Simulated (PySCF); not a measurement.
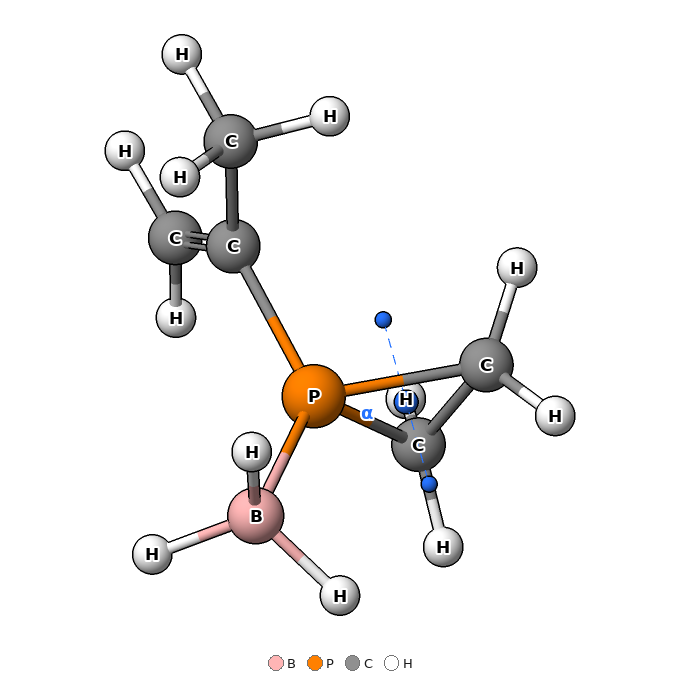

The small points mark where nucleus-independent chemical shifts (NICS) were computed: at the centre of each lettered ring and 1 Å above and below it. Computed geometry: GFN2-xTB optimisation. No frequency run is at hand to confirm it as a minimum. Method: GIAO PBE0/pcSseg-1 NMR shielding, non-relativistic, gas phase (PySCF 2.14.0).

Give NICS(0), NICS(1) and the out-of-plane component NICS(1)zz for each ring (means of the two sides).

```tsv
ring	members	NICS(0)	NICS(1)	NICS(1)zz
α	C2P	−34.0	−8.7	−19.9
```

Values in ppm.

The geometry is semi-empirical. Around B, P such bond lengths and angles can be off by a tenth of an ångström or more and by several degrees, and values that hang on the shape move with them.

Run time: the PBE0/pcSseg-1 NMR shielding run behind this (19 atoms in its input) needed 48 s of wall time on one thread of Arm Neoverse N1, with a peak memory of 0.84 GiB. The host was shared with other jobs, which can slow a run.
